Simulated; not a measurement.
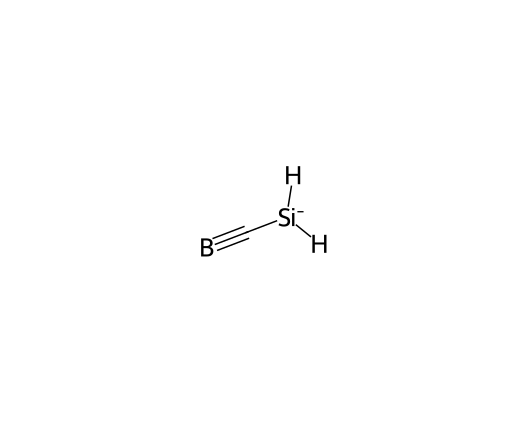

State: charge −1, singlet. The geometry was computed by an optimisation with PBE0-D4/def2-TZVPD. No frequency run is at hand to confirm it as a minimum. Properties computed with RKS PBE0-D4/def2-TZVPPD.

Computed properties:

The species is CH₂BSi⁻ (`B#C[SiH2-]`).
- HOMO energy (Kohn–Sham orbital): −0.28 eV

Time and hardware: the PBE0-D4/def2-TZVPPD run behind this (5 atoms in its input) took 1.6 s of wall time on 2 threads of Arm Neoverse V1. The host was shared, so the time is rough. The program was a development build.
